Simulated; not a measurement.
# How Cr(100) screens a field, part 2 of 2

Aim: image plane and induced charge of Cr(100).

Plane-wave DFT, r2SCAN, built-in PAW.

So far. Step 2 (Single point, field 0): The work function of the upper face is 3.73 eV. Step 3 (Single point, field 0.05 V/Å): The dipole is 0.0253 e·Å.

### 4. Atoms held, field -0.05 V/Å

Contents of input.yaml:

```yaml
crystal:
  lattice:
    - [2.88, 0.0, 0.0]
    - [0.0, 2.88, 0.0]
    - [0.0, 0.0, 25.2]
  atoms:
    - { symbol: Cr, position: [0.5, 0.5, 0.3571428571], spin: 2.0 }
    - { symbol: Cr, position: [0.0, 0.0, 0.4142857143], spin: -2.0 }
    - { symbol: Cr, position: [0.5, 0.5, 0.4714285714], spin: 2.0 }
    - { symbol: Cr, position: [0.0, 0.0, 0.5285714286], spin: -2.0 }
    - { symbol: Cr, position: [0.5, 0.5, 0.5857142857], spin: 2.0 }
    - { symbol: Cr, position: [0.0, 0.0, 0.6428571429], spin: -2.0 }
magnetization:
  spin_polarized: true
kpoints:
  mp_grid: { grid: [18, 18, 1] }
hamiltonian:
  xc: r2scan
scf:
  occupations: { method: fermi_dirac, width: 0.1 }
  convergence: { dr2_threshold: 1.0e-10 }
efield:
  axis: 3
  dipole_correction: true
  ramp_position: 0.97
  ramp_width: 0.06
  amplitude: -0.05
output:
  forces: true
  write_potential: true
  write_density: true
  volumetric_format: npy
```

Launch:

```
> dft run input.yaml --threads 4 --pin off --max-ram 6144MiB --backend cpu --events-out ev --progress --plain --runs-dir out
```

Numbers of over 12 decimals in the logs are rounded to 6 here.

Log:

```text
[...]
Crystal: 6 atoms, lattice volume = 209.019 Å³
Basis set: ecut = 500 eV, 5363 PW (Γ), exchange–correlation on 96×96×768 points (64 copies of the dense FFT grid, shifted against one another)
Bands: 58, of which v1, the nominal top of the filled ones, is band 42 counted from 1 (41 counted from 0)
Symmetry: 8 space group operations
k-points: 55 of 324
[...]
k-point 1 ↑: bands = [... 38 lower, 2.8489, 2.9482, 3.1515, 3.1765, 3.4555, 4.3827, 5.2026, 5.3292, ... 12 higher]
  k-point 2 ↑: bands = [... 38 lower, 2.8122, 2.9673, 3.0934, 3.3398, 3.3953, 4.6088, 5.2005, 5.4240, ... 12 higher]
  k-point 54 ↓: bands = [... 38 lower, 3.9943, 3.9943, 4.3943, 4.6588, 4.8338, 4.8676, 5.2826, 5.4591, ... 12 higher]
[key lines of the parts left out:]
SCF converged after 23 iterations
Magnetization: -0.0046 μB (41.9977 up, 42.0023 down)
Free energy (F): -20293.521054 eV
Fermi energy:    4.130955 eV
Dipole field:    D = -0.021904 V/Å  (p = -0.025302 e·Å, saw-weighted, corrected)
```

Run time: 2.5 min. Hardware: 4 threads of Arm Neoverse V2, shared host; peak memory 1.7 GiB; 9.9 min of CPU time.

The dipole is -0.0253 e·Å.

### 5. Single point, field 0.1 V/Å

input.yaml, as its differences from that of step 4:

```diff
@@ -26,3 +26,3 @@
   ramp_width: 0.06
-  amplitude: -0.05
+  amplitude: 0.1
 output:
```

Log:

```text
[...]
Crystal: 6 atoms, lattice volume = 209.019 Å³
Basis set: ecut = 500 eV, 5363 PW (Γ), exchange–correlation on 96×96×768 points (64 copies of the dense FFT grid, shifted against one another)
Bands: 58, of which v1, the nominal top of the filled ones, is band 42 counted from 1 (41 counted from 0)
Symmetry: 8 space group operations
k-points: 55 of 324
[...]
k-point 1 ↑: bands = [... 38 lower, 2.8490, 2.9480, 3.1237, 3.1753, 3.4562, 4.3815, 5.2530, 5.3288, ... 12 higher]
  k-point 2 ↑: bands = [... 38 lower, 2.8110, 2.9671, 3.0928, 3.3407, 3.3681, 4.6077, 5.2361, 5.4244, ... 12 higher]
  k-point 54 ↓: bands = [... 38 lower, 3.9946, 3.9946, 4.3949, 4.6554, 4.8344, 4.8671, 5.2821, 5.4600, ... 12 higher]
[key lines of the parts left out:]
SCF converged after 23 iterations
Magnetization: 0.0091 μB (42.0046 up, 41.9954 down)
Free energy (F): -20293.522951 eV
Fermi energy:    4.130251 eV
Dipole field:    D = 0.043812 V/Å  (p = 0.050608 e·Å, saw-weighted, corrected)
```

Wall time 2.5 min (4 threads); peak memory 1.7 GiB; 10 min of CPU time.

The dipole is 0.0506 e·Å.

### 6. Atoms held, field -0.1 V/Å

input.yaml, as its differences from that of step 5:

```diff
@@ -26,3 +26,3 @@
   ramp_width: 0.06
-  amplitude: 0.1
+  amplitude: -0.1
 output:
```

Log:

```text
[...]
Crystal: 6 atoms, lattice volume = 209.019 Å³
Basis set: ecut = 500 eV, 5363 PW (Γ), exchange–correlation on 96×96×768 points (64 copies of the dense FFT grid, shifted against one another)
Bands: 58, of which v1, the nominal top of the filled ones, is band 42 counted from 1 (41 counted from 0)
Symmetry: 8 space group operations
k-points: 55 of 324
[...]
k-point 1 ↑: bands = [... 38 lower, 2.8479, 2.9473, 3.1602, 3.1760, 3.4543, 4.3821, 5.1839, 5.3284, ... 12 higher]
  k-point 2 ↑: bands = [... 38 lower, 2.8116, 2.9663, 3.0927, 3.3385, 3.4035, 4.6082, 5.1868, 5.4229, ... 12 higher]
  k-point 54 ↓: bands = [... 38 lower, 3.9932, 3.9932, 4.3932, 4.6589, 4.8327, 4.8668, 5.2818, 5.4578, ... 12 higher]
[key lines of the parts left out:]
SCF converged after 23 iterations
Magnetization: -0.0091 μB (41.9954 up, 42.0046 down)
Free energy (F): -20293.522951 eV
Fermi energy:    4.130250 eV
Dipole field:    D = -0.043813 V/Å  (p = -0.050608 e·Å, saw-weighted, corrected)
```

It took 2.5 min on 4 threads; peak memory 1.7 GiB; 10 min of CPU time.

The dipole is -0.0506 e·Å.

### 7. Single point, field 0.2 V/Å

input.yaml, as its differences from that of step 6:

```diff
@@ -26,3 +26,3 @@
   ramp_width: 0.06
-  amplitude: -0.1
+  amplitude: 0.2
 output:
```

Log:

```text
[...]
Crystal: 6 atoms, lattice volume = 209.019 Å³
Basis set: ecut = 500 eV, 5363 PW (Γ), exchange–correlation on 96×96×768 points (64 copies of the dense FFT grid, shifted against one another)
Bands: 58, of which v1, the nominal top of the filled ones, is band 42 counted from 1 (41 counted from 0)
Symmetry: 8 space group operations
k-points: 55 of 324
[...]
k-point 1 ↑: bands = [... 38 lower, 2.8465, 2.9454, 3.1035, 3.1720, 3.4542, 4.3783, 5.2819, 5.3267, ... 12 higher]
  k-point 2 ↑: bands = [... 38 lower, 2.8078, 2.9645, 3.0899, 3.3388, 3.3478, 4.6045, 5.2551, 5.4224, ... 12 higher]
  k-point 54 ↓: bands = [... 38 lower, 3.9923, 3.9923, 4.3929, 4.6507, 4.8322, 4.8644, 5.2794, 5.4582, ... 12 higher]
[key lines of the parts left out:]
SCF converged after 22 iterations
Magnetization: 0.0183 μB (42.0091 up, 41.9909 down)
Free energy (F): -20293.530544 eV
Fermi energy:    4.127404 eV
Dipole field:    D = 0.087659 V/Å  (p = 0.101256 e·Å, saw-weighted, corrected)
```

The job ended after 2.5 min (4 threads; peak memory 1.8 GiB).

The dipole is 0.101 e·Å.

### 8. Single point, field -0.2 V/Å

input.yaml, as its differences from that of step 7:

```diff
@@ -26,3 +26,3 @@
   ramp_width: 0.06
-  amplitude: 0.2
+  amplitude: -0.2
 output:
```

Log:

```text
[...]
Crystal: 6 atoms, lattice volume = 209.019 Å³
Basis set: ecut = 500 eV, 5363 PW (Γ), exchange–correlation on 96×96×768 points (64 copies of the dense FFT grid, shifted against one another)
Bands: 58, of which v1, the nominal top of the filled ones, is band 42 counted from 1 (41 counted from 0)
Symmetry: 8 space group operations
k-points: 55 of 324
[...]
k-point 1 ↑: bands = [... 38 lower, 2.8444, 2.9440, 3.1734, 3.1763, 3.4503, 4.3794, 5.1438, 5.3254, ... 12 higher]
  k-point 2 ↑: bands = [... 38 lower, 2.8088, 2.9630, 3.0897, 3.3345, 3.4186, 4.6055, 5.1563, 5.4193, ... 12 higher]
  k-point 54 ↓: bands = [... 38 lower, 3.9896, 3.9896, 4.3896, 4.6576, 4.8289, 4.8637, 5.2787, 5.4538, ... 12 higher]
[key lines of the parts left out:]
SCF converged after 22 iterations
Magnetization: -0.0183 μB (41.9909 up, 42.0091 down)
Free energy (F): -20293.530544 eV
Fermi energy:    4.127403 eV
Dipole field:    D = -0.087659 V/Å  (p = -0.101256 e·Å, saw-weighted, corrected)
```

It took 2.5 min on 4 threads; peak memory 1.7 GiB; 9.7 min of CPU time.

The dipole is -0.101 e·Å.

### 9. Single point, field 0.4 V/Å

input.yaml, as its differences from that of step 8:

```diff
@@ -26,3 +26,3 @@
   ramp_width: 0.06
-  amplitude: -0.2
+  amplitude: 0.4
 output:
@@ -32 +32,2 @@
   volumetric_format: npy
+  elf: true
```

Log:

```text
[...]
Crystal: 6 atoms, lattice volume = 209.019 Å³
Basis set: ecut = 500 eV, 5363 PW (Γ), exchange–correlation on 96×96×768 points (64 copies of the dense FFT grid, shifted against one another)
Bands: 58, of which v1, the nominal top of the filled ones, is band 42 counted from 1 (41 counted from 0)
Symmetry: 8 space group operations
k-points: 55 of 324
[...]
k-point 1 ↑: bands = [... 38 lower, 2.8351, 2.9339, 3.0591, 3.1593, 3.4439, 4.3655, 5.3087, 5.3368, ... 12 higher]
  k-point 2 ↑: bands = [... 38 lower, 2.7951, 2.9530, 3.0780, 3.3014, 3.3286, 4.5918, 5.2816, 5.4127, ... 12 higher]
  k-point 54 ↓: bands = [... 38 lower, 3.9815, 3.9815, 4.3828, 4.6348, 4.8216, 4.8528, 5.2676, 5.4482, ... 12 higher]
[key lines of the parts left out:]
SCF converged after 22 iterations
Magnetization: 0.0365 μB (42.0183 up, 41.9817 down)
Free energy (F): -20293.560944 eV
Fermi energy:    4.115623 eV
Dipole field:    D = 0.175595 V/Å  (p = 0.202832 e·Å, saw-weighted, corrected)
```

It took 2.5 min on 4 threads; peak memory 1.7 GiB; 9.8 min of CPU time.

Running mean over 1.44 Å of the planar mean, with the applied field; the ramp of the sawtooth is left out. Electron's electrostatic potential energy less the Fermi level against z:

| z (Å) | electron's electrostatic potential energy less the Fermi level (eV) |
| --- | --- |
| 4 | 2.54 |
| 5 | 2.92 |
| 6 | 3.24 |
| 7 | 3.02 |
| 8 | -1.34 |
| 9 | -8.95 |
| 10 | -9.93 |
| 11 | -10.0 |
| 12 | -9.97 |
| 13 | -9.96 |
| 14 | -10.1 |
| 15 | -9.98 |
| 16 | -9.46 |
| 17 | -3.17 |
| 18 | 2.94 |
| 19 | 4.04 |
| 20 | 4.51 |
| 21 | 4.91 |
| 22 | 5.31 |

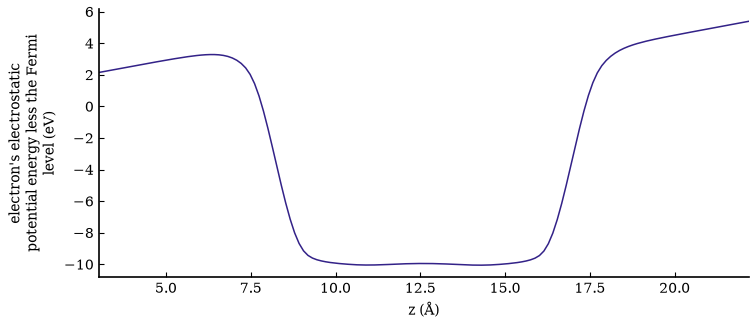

Electron's electrostatic potential energy less the Fermi level, plotted against z.

The dipole is 0.203 e·Å.

### 10. The response

This step: plane-wave DFT, r2SCAN, built-in PAW; screening of a field by a metal slab.

The dipoles give the slope, and the difference of two potentials shows where the field is screened.

This step gave:

- equivalent conductor thickness p/(ε₀AE): 11.04 Å
- distance between the outer atoms: 7.200 Å
- image plane, upper face: 1.867 Å
- induced electrons on the upper face over ε₀E: -1.009
- image plane, lower face: 1.867 Å
- induced electrons on the lower face over ε₀E: 1.009

Dipole of the cell against applied field:

| applied field (V/Å) | dipole of the cell (e·Å) |
| --- | --- |
| -0.200 | -0.101 |
| -0.100 | -0.0506 |
| -0.050 | -0.0253 |
| 0.000 | 0 |
| 0.050 | 0.0253 |
| 0.100 | 0.0506 |
| 0.200 | 0.101 |
| 0.400 | 0.203 |

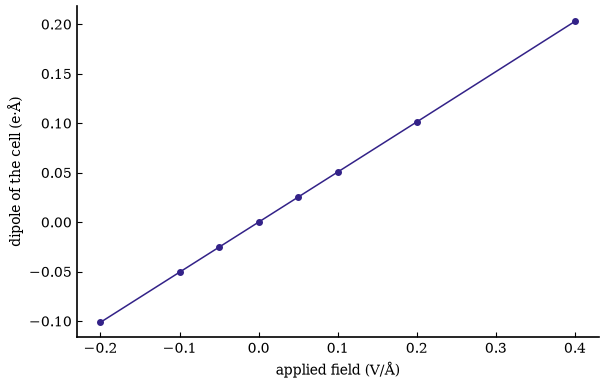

Dipole of the cell, plotted against applied field.

The total moment by applied field:

| applied field (V/Å) | total moment (μB) |
| --- | --- |
| -0.200 | -0.0183 |
| -0.100 | -0.00913 |
| -0.050 | -0.00457 |
| 0.000 | 0 |
| 0.050 | 0.00457 |
| 0.100 | 0.00913 |
| 0.200 | 0.0183 |
| 0.400 | 0.0365 |

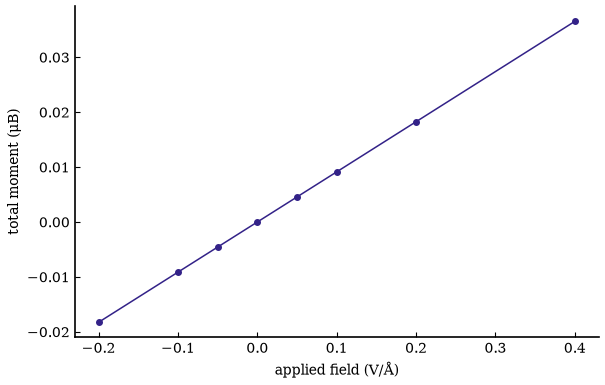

Total moment against applied field.

Local field over the applied field, running mean. From the potentials at -0.05 and 0.05 V/Å; running mean over 1.44 Å. The local field over applied field by z:

| z (Å) | local field over applied field |
| --- | --- |
| 5 | 0.980 |
| 6 | 0.897 |
| 7 | 0.612 |
| 8 | 0.130 |
| 9 | -0.0324 |
| 10 | 0.00705 |
| 11 | -0.00384 |
| 12 | -0.00707 |
| 13 | -0.00651 |
| 14 | -0.00566 |
| 15 | 0.00707 |
| 16 | -0.0232 |
| 17 | 0.0616 |
| 18 | 0.520 |
| 19 | 0.862 |
| 20 | 0.972 |
| 21 | 0.995 |

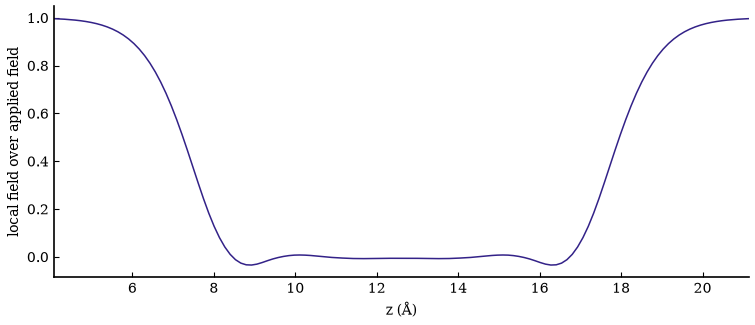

Local field over applied field against z.

Electrons, planar mean, per unit field. Induced electron density against z:

| z (Å) | induced electron density (e/Å³ per V/Å) |
| --- | --- |
| 5 | 1.5e-4 |
| 6 | 7.4e-4 |
| 7 | 0.00245 |
| 8 | 0.00293 |
| 9 | -5.0e-4 |
| 10 | 1.1e-5 |
| 11 | 1.3e-4 |
| 12 | 2.6e-5 |
| 13 | -3.0e-5 |
| 14 | -3.4e-5 |
| 15 | -8.6e-5 |
| 16 | 5.1e-4 |
| 17 | -0.00208 |
| 18 | -0.00287 |
| 19 | -9.8e-4 |
| 20 | -2.2e-4 |
| 21 | -3.8e-5 |

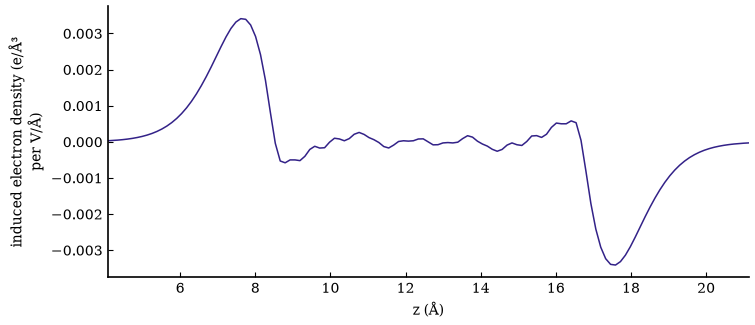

Induced electron density against z.

By hand: between -0.05 and 0.05 V/Å the dipole changes by 0.05060 e·Å, a slope of 0.5060 e·Å²/V. A perfect conductor of thickness t has p = ε₀AEt, so t = 180.95 × 0.5060 / 8.294 = 11.04 Å (e/ε₀ = 180.95 V·Å, A in Å²). Less the 7.20 Å between the outer atoms, and halved, that puts each image plane 1.92 Å out.

The induced dipole is that of a conductor 11.04 Å thick.

### 11. The same run with other settings: efield.ramp_width = 0.04

This step: plane-wave DFT, r2SCAN, built-in PAW.

A run with a changed input: it repeats the earlier run at 0.05 V/Å with efield.ramp_width from 0.06 to 0.04.

input.yaml, as its differences from that of step 9:

```diff
@@ -25,4 +25,4 @@
   ramp_position: 0.97
-  ramp_width: 0.06
-  amplitude: 0.4
+  ramp_width: 0.04
+  amplitude: 0.05
 output:
@@ -32,2 +32 @@
   volumetric_format: npy
-  elf: true
```

Log:

```text
[...]
Crystal: 6 atoms, lattice volume = 209.019 Å³
Basis set: ecut = 500 eV, 5363 PW (Γ), exchange–correlation on 96×96×768 points (64 copies of the dense FFT grid, shifted against one another)
Bands: 58, of which v1, the nominal top of the filled ones, is band 42 counted from 1 (41 counted from 0)
Symmetry: 8 space group operations
k-points: 55 of 324
[...]
Starting moments: Σ|m| = 12 μB on 6 of 6 sites
[...]
SCF iter   1: F=—  HF=-20302.062000 eV  |F-HF|=—  |Δ(HF+E_count)|=         —  Δρ=6.05e-2 (↑6.05e-2 ↓6.03e-2)  dr2=4.00e1  dr2_τ=1.05e-1  dr2_m=3.45e-1  M=0.040 μB ∫|m|=10.317 μB  β_m=0.30  ethr=3.10e-3  p=0.000 e·Å  D=5.60e-7 V/Å  ΔV_dip=-0.00 eV  dr2_dipole=3.26e-1  V_vac-E_F(+/−)=6.80/5.62 eV  ⟨swp⟩=9.5  Hψ=30332  notcnv=0
[...]
SCF iter  23: F=-20293.521054 eV  HF=-20293.521054 eV  |F-HF|=9.46e-11  |Δ(HF+E_count)|=  3.71e-10  Δρ=2.89e-8 (↑2.89e-8 ↓2.70e-8)  dr2=2.78e-12  dr2_τ=6.72e-14  dr2_m=8.41e-13  M=0.005 μB ∫|m|=17.366 μB  ethr=1.00e-12  p=0.025 e·Å  D=2.19e-2 V/Å  ΔV_dip=-0.55 eV  dr2_dipole=3.82e-15  V_vac-E_F(+/−)=4.02/3.39 eV  ⟨swp⟩=12.0  Hψ=34294  notcnv=0
SCF 1 converged in 23 iterations: F = -20293.521054 eV  dr2 = 2.78e-12
[...]
SCF converged after 23 iterations
Magnetization: 0.0046 μB (42.0023 up, 41.9977 down)
Absolute magnetization: 17.3656 μB (∫|ρ↑−ρ↓|, with the PAW one-centre terms)
[...]
Per-site moments (μB) at R_I (Å): [(3.130121, 1.028838), (-2.388016, 1.028838), (2.237468, 1.028838), (-2.237125, 1.028838), (2.388662, 1.028838), (-3.129718, 1.028838)]
Free energy (F): -20293.521054 eV
[...]
Internal energy: -20293.459687 eV  (E = F + TS)
E sigma→0 (E₀):  -20293.490370 eV
Entropy (-TS):   -0.061367 eV (-10.228 meV/atom)
Fermi energy:    4.138035 eV
Dipole field:    D = 0.021905 V/Å  (p = 0.025302 e·Å, saw-weighted, corrected)
Work function:   not extracted (applied field tilts the vacuum); planar V_es + V_field profile in the machine report
[...]
--- Forces (eV/Å), atoms counted from 1 ---
  atom   1  Cr     0.00000000     0.00000000    -0.42411248
  atom   2  Cr    -0.00000000     0.00000000    -0.34997293
  atom   3  Cr    -0.00000000     0.00000000     0.06361426
  atom   4  Cr    -0.00000000     0.00000000    -0.06351117
  atom   5  Cr     0.00000000     0.00000000     0.34905609
  atom   6  Cr     0.00000000     0.00000000     0.42492620
  max |Σ_I F_I| component: 3.22e-8 eV/Å
--- Band table (eV; the first three rows and the last of 110) ---
  k-point 0 ↑: bands = [... 38 lower, 2.8855, 2.9212, 2.9708, 3.2112, 3.5180, 4.3021, 5.2466, 5.3011, ... 12 higher]
  k-point 1 ↑: bands = [... 38 lower, 2.8565, 2.9556, 3.1404, 3.1833, 3.4636, 4.3894, 5.2442, 5.3364, ... 12 higher]
  k-point 2 ↑: bands = [... 38 lower, 2.8190, 2.9747, 3.1006, 3.3480, 3.3847, 4.6157, 5.2322, 5.4318, ... 12 higher]
  k-point 54 ↓: bands = [... 38 lower, 4.0020, 4.0020, 4.4022, 4.6641, 4.8418, 4.8748, 5.2899, 5.4673, ... 12 higher]
```

It took 2.5 min on 4 threads; peak memory 1.7 GiB.

Numbers from this step:

```
energy at zero smearing : -20293.4904 eV
total moment            : 0 μB
site moments            : 3.130, -2.388, 2.237, -2.237, 2.389, -3.130 μB
dipole along the normal : 0.02530 e·Å
```

Force by atom:

| atom | x (eV/Å) | y (eV/Å) | z (eV/Å) | size |
| --- | --- | --- | --- | --- |
| Cr1 | 0.000 | 0.000 | -0.424 | 0.424 |
| Cr2 | 0.000 | 0.000 | -0.350 | 0.350 |
| Cr3 | 0.000 | 0.000 | 0.064 | 0.064 |
| Cr4 | 0.000 | 0.000 | -0.064 | 0.064 |
| Cr5 | 0.000 | 0.000 | 0.349 | 0.349 |
| Cr6 | 0.000 | 0.000 | 0.425 | 0.425 |

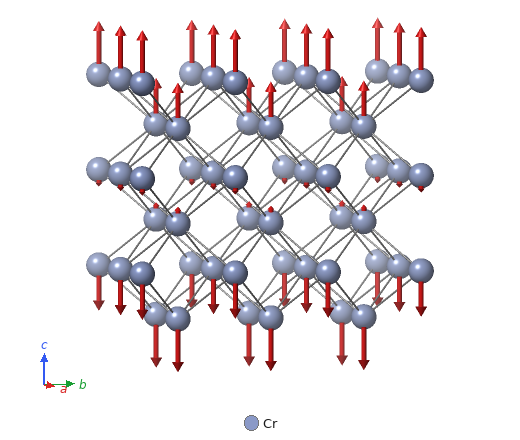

Force as arrows, the longest 0.425 eV/Å. 2×3×1 cells are drawn. Some periodic images of atoms are drawn too.

| quantity | this run | earlier run | difference |
| --- | --- | --- | --- |
| dipole along the normal (e·Å) | 0.02530 | 0.02530 | 4.4e-7 |
| total moment (μB) | 0.004567 | 0.004567 | -4.6e-8 |

Nothing in the table moves by 0.01 in its unit (for the dipole 0.5 % and 5e-5 e·Å).

### 12. What came out

```
work function                                : 3.73 eV
image plane, upper face                      : 1.87 Å
induced electrons on the upper face over ε₀E : -1.01
equivalent conductor thickness p/(ε₀AE)      : 11.0 Å
```

In words: The induced charge has its centre 1.87 Å outside the outermost atoms; this is the plane from which a capacitor's gap or an image potential counts. The equivalent conductor thickness exceeds the distance between the outer atoms by 3.84 Å, about the sum of the two image-plane distances. The atoms are held at bulk positions with the tabulated experimental lattice constant. The magnetic order is the one reached from the typed start; other orders were not compared.

[Logs are printed without paths, hosts, clocks, repeated set-up lines and the standing remarks that a program may print on its own settings, such as how far it seeks lower states.]

[Hosts, paths, dates, database ids (printed as entryN), source tags and the programs' standing remarks are cut or masked in the printed files.]

[Maps of the electrostatic potential energy from the program leave out the sawtooth potential of an applied field or a dipole correction, so their vacuum need not be flat; planar profiles and work functions include it.]
